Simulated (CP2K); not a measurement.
# GePH4BrO (SMILES [OH][GeH]([PH2])[Br]), step by step, part 2 of 2

CP2K 2026.2.

### Step 3. A short trajectory at GFN2-xTB (NVE dynamics) (run 2)

gas.inp reads:

```
&GLOBAL
   PROJECT gas
   RUN_TYPE MD
   PRINT_LEVEL LOW
   SEED 7980
&END GLOBAL

&FORCE_EVAL
   METHOD QUICKSTEP
   &DFT
      ! Quickstep
      &QS
         METHOD XTB
         EPS_DEFAULT 1.0E-10
         &XTB
            GFN_TYPE TBLITE
            &TBLITE
               METHOD GFN2
            &END TBLITE
            CHECK_ATOMIC_CHARGES F
         &END XTB
      &END QS
      &POISSON
         PERIODIC NONE
         POISSON_SOLVER ANALYTIC
      &END POISSON
      ! SCF settings
      &SCF
         SCF_GUESS ATOMIC
         EPS_SCF 1.0E-07
         MAX_SCF 150
         ADDED_MOS 4
         &DIAGONALIZATION
            ALGORITHM STANDARD
         &END DIAGONALIZATION
         &MIXING
            METHOD DIRECT_P_MIXING
            ALPHA 0.4
         &END MIXING
         &SMEAR ON
            METHOD FERMI_DIRAC
            ELECTRONIC_TEMPERATURE [K] 300
         &END SMEAR
      &END SCF
      ! extra output
      &PRINT
         &MOMENTS
            PERIODIC F
            REFERENCE COM
            MAX_MOMENT 1
         &END MOMENTS
         &MULLIKEN OFF
         &END MULLIKEN
         &HIRSHFELD OFF
         &END HIRSHFELD
      &END PRINT
   &END DFT
   ! atoms, cell and kinds
   &SUBSYS
      &CELL
         ABC 12.6 12.3 10.7
         PERIODIC NONE
      &END CELL
      &COORD
         O      6.569514     7.527454     4.125387
         Ge     5.980562     6.282786     5.207012
         P      7.585118     4.632668     5.016171
         Br     3.902307     5.633853     4.402588
         H      6.015463     8.263810     3.873889
         H      5.599175     6.989380     6.532088
         H      8.466430     5.350526     5.818132
         H      7.080175     3.916674     6.100585
      &END COORD
      &TOPOLOGY
         &CENTER_COORDINATES
         &END CENTER_COORDINATES
      &END TOPOLOGY
   &END SUBSYS
&END FORCE_EVAL

! ionic moves
&MOTION
   &MD
      ENSEMBLE NVE
      STEPS 50
      TIMESTEP 1
      TEMPERATURE 100
   &END MD
   &PRINT
      &TRAJECTORY
         &EACH
            MD 1
         &END EACH
      &END TRAJECTORY
      &FORCES ON
         &EACH
            MD 1
         &END EACH
      &END FORCES
      &RESTART OFF
      &END RESTART
      &RESTART_HISTORY OFF
      &END RESTART_HISTORY
   &END PRINT
&END MOTION
```

Run with:

```bash
$ OMP_NUM_THREADS=1 cp2k.psmp gas.inp > gas.out
```

The log of the run:

```text
CP2K| version string:                                       CP2K version 2026.2
 CP2K| Input file name                                                   gas.inp

 GLOBAL| Basis set file name                                           BASIS_SET
 GLOBAL| Potential file name                                           POTENTIAL
 GLOBAL| Coordinate file name                                      __STD_INPUT__
 GLOBAL| Method name                                                        CP2K
 GLOBAL| Project name                                                        gas
 GLOBAL| Run type                                                             MD
 GLOBAL| FFT library                                                       FFTW3
 GLOBAL| Diagonalization library                                       ScaLAPACK
 GLOBAL| Global print level                                                  LOW
 GLOBAL| Total number of message passing processes                             1
 GLOBAL| Number of threads for this process                                    1
 GLOBAL| CPU model name                                                  UNKNOWN

 GENERATE|  Preliminary Number of Bonds generated:                             0
 GENERATE|  Achieved consistency in connectivity generation.

                  #####   #####        #     #   #     #       #
                 #     # #     #      #    ##### #     #   # #####  ####
                 #     # #           #       #   ###   #       #   #    #
                 #     #  #####     #        #   #  #  #   #   #   ######
                 #   # #       #   #         #   #   # #   #   #   #
                 #    #  #     #  #          #   #  #  # # #   #    #   #
                  #### #  #####  #           #   ###   ##  #   #     ###

                                   GFN2-xTB
                                 Version 0.0

 TOTAL NUMBERS AND MAXIMUM NUMBERS

  Total number of            - Atomic kinds:                                   5
                             - Atoms:                                          8
                             - Shell sets:                                    15
                             - Shells:                                        15
                             - Primitive Cartesian functions:                 53
                             - Cartesian basis functions:                     38
                             - Spherical basis functions:                     35

  Maximum angular momentum of the orbital basis functions:                     2

 SCF PARAMETERS         Density guess:                                    ATOMIC
                        --------------------------------------------------------
                        max_scf:                                             150
                        max_scf_history:                                       0
                        max_diis:                                              4
                        --------------------------------------------------------
                        eps_scf:                                        1.00E-07
                        eps_scf_history:                                0.00E+00
                        eps_diis:                                       1.00E-01
                        eps_eigval:                                     1.00E-05
                        --------------------------------------------------------
                        level_shift [a.u.]:                             0.000000
                        added MOs                                        22    0
                        --------------------------------------------------------
                        Mixing method:                           DIRECT_P_MIXING
                        --------------------------------------------------------
                        Smear method:                                FERMI_DIRAC
                        Electronic temperature [K]:                        300.0
                        Electronic temperature [a.u.]:                  9.50E-04
                        Accuracy threshold:                             1.00E-10
                        --------------------------------------------------------
                        No outer SCF

 MD_PAR| Molecular dynamics protocol (MD input parameters)
 MD_PAR| Ensemble type                                                       NVE
 MD_PAR| Number of time steps                                                 50
 MD_PAR| Time step [fs]                                                 1.000000
 MD_PAR| Temperature [K]                                              100.000000
 MD_PAR| Temperature tolerance [K]                                      0.000000
 MD_PAR| Print MD information every                                    1 step(s)
 MD_PAR| File type   Print frequency [steps]                          File names
 MD_PAR| Coordinates          1                                    gas-pos-1.xyz
 MD_PAR| Velocities           1                                    gas-vel-1.xyz
 MD_PAR| Energies             1                                       gas-1.ener
 MD_PAR| Dump                20                                    gas-1.restart

 ROT| Rotational analysis information
 ROT| Principal axes and moments of inertia [a.u.]
[... 60 lines left out ...]
  *** SCF run converged in    22 steps ***
[... 17 lines left out ...]
 TB_DIPOLE| Derivative [a.u.]      -0.00000179       0.00013515      -0.00013089
[... 62 lines left out ...]
 TB_DIPOLE| Moment [a.u.]           0.66138563      -0.05089124       0.60962139
[... 66 lines left out ...]
 TB_DIPOLE| Dipole type                                             non-periodic
[... 65 lines left out ...]
  Total energy:                                               -14.71942395971902
[... 64 lines left out ...]
  Electronic entropic energy:                                  -0.00000000000000
[... 65 lines left out ...]
  Self-consistent dispersion energy:                           -0.00595909203598
[... 66 lines left out ...]
  Repulsive potential energy:                                   0.05245958333573
[... 65 lines left out ...]
  *** SCF run converged in    15 steps ***
[... 17 lines left out ...]
 TB_DIPOLE| Derivative [a.u.]       0.00004348       0.00003272      -0.00011460
[... 66 lines left out ...]
 TB_DIPOLE| Moment [a.u.]           0.63304048      -0.05144799       0.57827653
[... 66 lines left out ...]
 TB_DIPOLE| Dipole type                                             non-periodic
[... 65 lines left out ...]
  Total energy:                                               -14.71836820704674
[... 65 lines left out ...]
  Electronic entropic energy:                                  -0.00000000000000
[... 63 lines left out ...]
  Self-consistent dispersion energy:                           -0.00598754876180
[... 66 lines left out ...]
  Repulsive potential energy:                                   0.05146342863745
[... 65 lines left out ...]
  *** SCF run converged in    15 steps ***
[... 17 lines left out ...]
 TB_DIPOLE| Derivative [a.u.]      -0.00001107      -0.00005552      -0.00006253
[... 66 lines left out ...]
 TB_DIPOLE| Moment [a.u.]           0.60334218      -0.07345572       0.52418389
[... 66 lines left out ...]
 TB_DIPOLE| Dipole type                                             non-periodic
[... 64 lines left out ...]
  Total energy:                                               -14.71851974575217
[... 84 lines left out ...]
  Electronic entropic energy:                                  -0.00000000000000
[... 65 lines left out ...]
  Self-consistent dispersion energy:                           -0.00596701642396
[... 66 lines left out ...]
  Repulsive potential energy:                                   0.05282078730014
[... 65 lines left out ...]
  *** SCF run converged in    15 steps ***
[... 17 lines left out ...]
 TB_DIPOLE| Derivative [a.u.]      -0.00002543       0.00000518       0.00005946
[... 66 lines left out ...]
 TB_DIPOLE| Moment [a.u.]           0.49841040      -0.08993953       0.51801422
[... 66 lines left out ...]
 TB_DIPOLE| Dipole type                                             non-periodic
[... 65 lines left out ...]
  Total energy:                                               -14.71770545184728
[... 65 lines left out ...]
  Electronic entropic energy:                                  -0.00000000000000
[... 65 lines left out ...]
  Self-consistent dispersion energy:                           -0.00596104976408
[... 66 lines left out ...]
  Repulsive potential energy:                                   0.05368678294536
[... 65 lines left out ...]
  *** SCF run converged in    15 steps ***
[... 17 lines left out ...]
 TB_DIPOLE| Derivative [a.u.]       0.00007143       0.00006322       0.00004042
[... 66 lines left out ...]
 TB_DIPOLE| Moment [a.u.]           0.54708844      -0.07573452       0.57805563
[... 66 lines left out ...]
 TB_DIPOLE| Dipole type                                             non-periodic
[... 65 lines left out ...]
  Total energy:                                               -14.71881345777550
[... 66 lines left out ...]
  Electronic entropic energy:                                  -0.00000000000000
[... 66 lines left out ...]
  Self-consistent dispersion energy:                           -0.00596204035613
[... 66 lines left out ...]
  Repulsive potential energy:                                   0.05166639511543
[... 65 lines left out ...]
  *** SCF run converged in    15 steps ***
[... 17 lines left out ...]
 TB_DIPOLE| Derivative [a.u.]       0.00012541       0.00011132       0.00002557
[... 1 line left out ...]
 ENERGY| Total FORCE_EVAL ( QS ) energy [hartree]            -14.718834951846022

 MD| ***************************************************************************
 MD| Step number                                                              49
 MD| Time [fs]                                                         49.000000
 MD| Conserved quantity [hartree]                            -0.147169344752E+02
 MD| ---------------------------------------------------------------------------
 MD|                                          Instantaneous             Averages
 MD| CPU time per MD step [s]                      0.040327             0.041191
 MD| Energy drift per atom [K]           0.151663778236E+00   0.260039640969E+00
 MD| Potential energy [hartree]         -0.147188349518E+02  -0.147184855765E+02
 MD| Kinetic energy [hartree]            0.190047660135E-02   0.155387440523E-02
 MD| Temperature [K]                              66.680259            54.519349
 MD| ***************************************************************************
 MD| Estimated peak process memory after this step [MiB]                     143

 --------------------------
 MD STEP:           50 / 50
 --------------------------

 Extrapolation method: ASPC

 Number of electrons:                                                         26
 Number of occupied orbitals:                                                 13
 Number of molecular orbitals:                                                35

 Number of orbital functions:                                                 35
 Number of independent orbital functions:                                     35

 SCF WAVEFUNCTION OPTIMIZATION

  Step     Update method      Time    Convergence         Total energy    Change
  ------------------------------------------------------------------------------
     1 TBLite/Diag 0.40E+00    0.0     0.01349630       -14.7187848734 -1.47E+01
     2 TBLite/Diag 0.40E+00    0.0     0.00171157       -14.7187858200 -9.47E-07
     3 TBLite/Diag 0.40E+00    0.0     0.00287855       -14.7187810978  4.72E-06
     4 TBLite/Diag 0.40E+00    0.0     0.00286137       -14.7187853760 -4.28E-06
     5 TBLite/Diag 0.40E+00    0.0     0.00119126       -14.7187874814 -2.11E-06
     6 TBLite/Diag 0.40E+00    0.0     0.00003732       -14.7187874873 -5.95E-09
     7 TBLite/Diag 0.40E+00    0.0     0.00002719       -14.7187874884 -1.05E-09
     8 TBLite/Diag 0.40E+00    0.0     0.00002142       -14.7187874894 -9.86E-10
     9 TBLite/Diag 0.40E+00    0.0     0.00000843       -14.7187874895 -9.50E-11
    10 TBLite/Diag 0.40E+00    0.0     0.00000281       -14.7187874895 -5.73E-12
    11 TBLite/Diag 0.40E+00    0.0     0.00000042       -14.7187874895 -2.26E-12
    12 TBLite/Diag 0.40E+00    0.0     0.00000058       -14.7187874895 -9.29E-13
    13 TBLite/Diag 0.40E+00    0.0     0.00000054       -14.7187874895 -3.69E-13
    14 TBLite/Diag 0.40E+00    0.0     0.00000022       -14.7187874895 -4.09E-14
    15 TBLite/Diag 0.40E+00    0.0     0.00000013       -14.7187874895 -1.07E-14
    16 TBLite/Diag 0.40E+00    0.0     0.00000006       -14.7187874895 -1.78E-15

  *** SCF run converged in    16 steps ***

  Core Hamiltonian energy:                                    -14.77510762125229
  Repulsive potential energy:                                   0.05201372275864
  Electrostatic energy:                                         0.01027217650639
  Self-consistent dispersion energy:                           -0.00597204898512
  Non-self consistent dispersion energy:                        0.00000628150542
  Correction for halogen bonding:                               0.00000000000000
  Electronic entropic energy:                                  -0.00000000000000
  Fermi energy:                                                -0.28550747737371

  Total energy:                                               -14.71878748946696
  Total energy (extrapolated to T->0):                        -14.71878748946696

 TB_DIPOLE| Dipole type                                             non-periodic
 TB_DIPOLE| Ref. Point [Bohr]      10.55763650      11.20894023       9.31936660
 TB_DIPOLE| Moment [a.u.]           0.64801244      -0.07076508       0.60152159
 TB_DIPOLE| Moment [Debye]          1.64708317      -0.17986689       1.52891524
 TB_DIPOLE| Derivative [a.u.]       0.00014283       0.00009095       0.00003647

 ENERGY| Total FORCE_EVAL ( QS ) energy [hartree]            -14.718787489466958

 MD| ***************************************************************************
 MD| Step number                                                              50
 MD| Time [fs]                                                         50.000000
 MD| Conserved quantity [hartree]                            -0.147169350709E+02
 MD| ---------------------------------------------------------------------------
 MD|                                          Instantaneous             Averages
 MD| CPU time per MD step [s]                      0.041871             0.041205
 MD| Energy drift per atom [K]           0.128150223778E+00   0.257401852625E+00
 MD| Potential energy [hartree]         -0.147187874895E+02  -0.147184916148E+02
 MD| Kinetic energy [hartree]            0.185241851760E-02   0.155984528748E-02
 MD| Temperature [K]                              64.994089            54.728844
 MD| ***************************************************************************
 MD| Estimated peak process memory after this step [MiB]                     143

 MEMORY| Estimated peak process memory [MiB]                                 143

 -------------------------------------------------------------------------------
 -                                                                             -
 -                                T I M I N G                                  -
 -                                                                             -
 -------------------------------------------------------------------------------
 SUBROUTINE                       CALLS  ASD         SELF TIME        TOTAL TIME
                                MAXIMUM       AVERAGE  MAXIMUM  AVERAGE  MAXIMUM
 CP2K                                 1  1.0    0.003    0.003    2.071    2.071
 qs_mol_dyn_low                       1  2.0    0.004    0.004    2.065    2.065
 qs_forces                           51  4.0    0.005    0.005    1.941    1.941
 velocity_verlet                     50  3.0    0.007    0.007    1.900    1.900
 qs_energies                         51  5.0    0.002    0.002    1.773    1.773
 scf_env_do_scf                      51  6.0    0.001    0.001    1.456    1.456
 scf_env_do_scf_inner_loop          774  7.0    0.155    0.155    1.452    1.452
 qs_scf_new_mos                     774  8.0    0.007    0.007    1.001    1.001
 cp_dbcsr_plus_fm_fm_t              876  9.9    0.008    0.008    0.566    0.566
 calculate_dm_sparse                825  9.0    0.004    0.004    0.538    0.538
 dbcsr_multiply_generic            1116 11.0    0.030    0.030    0.487    0.487
 rebuild_ks_matrix                  825  8.8    0.001    0.001    0.253    0.253
 build_tblite_ks_matrix             825  9.8    0.228    0.228    0.251    0.251
 make_m2s                          2232 12.0    0.015    0.015    0.233    0.233
 copy_dbcsr_to_fm                  1789  9.5    0.013    0.013    0.211    0.211
 -------------------------------------------------------------------------------

 -------------------------------------------------------------------------------
```

Wall time 2.3 s (1 thread of Arm Neoverse V1, shared host).

Steps, from the record of the run:

| step | potential energy change (eV) | largest force (eV/Å) | temperature (K) |
| --- | --- | --- | --- |
| 0 | 0.0000 | 0.0036 | 100 |
| 3 | 0.0099 | 0.3664 | 87 |
| 6 | 0.0250 | 0.5319 | 68 |
| 9 | 0.0357 | 0.5185 | 54 |
| 12 | 0.0418 | 0.4596 | 46 |
| 15 | 0.0389 | 0.4729 | 50 |
| 18 | 0.0319 | 0.5317 | 59 |
| 21 | 0.0270 | 0.5860 | 65 |
| 24 | 0.0290 | 0.6597 | 63 |
| 27 | 0.0352 | 0.6980 | 55 |
| 30 | 0.0448 | 0.7517 | 42 |
| 33 | 0.0575 | 0.8403 | 26 |
| 36 | 0.0613 | 0.8488 | 21 |
| 39 | 0.0521 | 0.7284 | 33 |
| 42 | 0.0364 | 0.5303 | 53 |
| 45 | 0.0265 | 0.3797 | 66 |
| 48 | 0.0258 | 0.3957 | 67 |
| 50 | 0.0272 | 0.2405 | 65 |

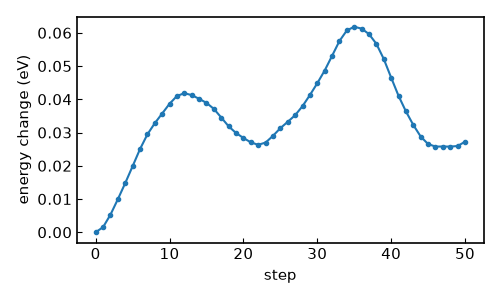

Energy along the run.

### Step 4. Summary of results

The summary covers parts 1 to 2.

| quantity | value |
| --- | --- |
| run 1, GFN2-xTB: total energy at the end | -14.71979 Eh |
| run 1, GFN2-xTB: dipole moment (from atomic charges alone) | 2.31 D |
| run 2, GFN2-xTB: potential energy of the last frame | -14.71879 Eh |

The dipole (run 1, GFN2-xTB) comes from point charges on the atoms alone, without atomic dipoles, so it is partial. The optimisation (run 1, GFN2-xTB) took 18 steps and changed the energy by -0.490 eV. The run spans only 50 fs, so it is not equilibrated: the temperature averages 47 K over its second half, against 100 K at the start, as kinetic energy flows into the vibrations of a start near a minimum.
